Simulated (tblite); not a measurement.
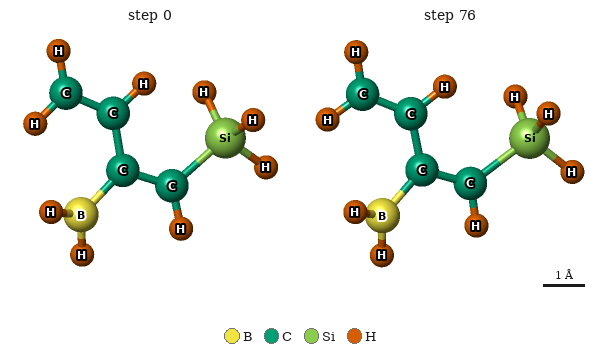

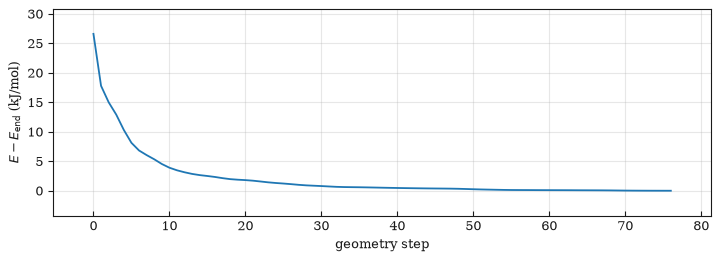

First and last geometry of a relaxation of C4H9BSi, with the history of the run. The picture is a ball-and-stick view, seen from a free direction.

Method: tblite 0.8.0, GFN2-xTB geometry optimisation, gas phase. 

What do the curves and the structures tell?

It converged. Over 76 geometry steps the energy falls by 26.6 kJ/mol. The largest move after the best rigid fit is that of an H atom, 0.39 Å. Largest moves by element: H 0.39 Å, C 0.15 Å, Si 0.13 Å, B 0.08 Å. Near-neighbour distances that change, for instance: C–Si 1.828 → 1.884 Å, B–H 1.197 → 1.170 Å, H–Si 1.490 → 1.465 Å, C–H 1.103 → 1.084 Å. Bond angles that change, for instance: C–C–H 114.3° → 121.7°, H–C–H 122.5° → 116.4°, C–C–H 122.0° → 116.0°. The run took 1.1 s on 1 thread of Intel(R) Xeon(R) Processor @ 2.70GHz, with other jobs on the host.

| step | E − E(0), kJ/mol |
| --- | --- |
| 0 | 0.00 |
| 1 | -8.81 |
| 2 | -11.60 |
| 3 | -13.70 |
| 4 | -16.30 |
| 5 | -18.48 |
| 6 | -19.78 |
| 7 | -20.56 |
| 8 | -21.27 |
| 9 | -22.07 |
| 10 | -22.70 |
| 13 | -23.76 |
| 17 | -24.47 |
| 20 | -24.81 |
| 24 | -25.29 |
| 27 | -25.60 |
| 31 | -25.88 |
| 34 | -26.00 |
| 38 | -26.09 |
| 41 | -26.16 |
| 45 | -26.23 |
| 48 | -26.28 |
| 52 | -26.42 |
| 55 | -26.48 |
| 59 | -26.51 |
| 62 | -26.52 |
| 66 | -26.54 |
| 69 | -26.57 |
| 73 | -26.60 |
| 76 | -26.61 |
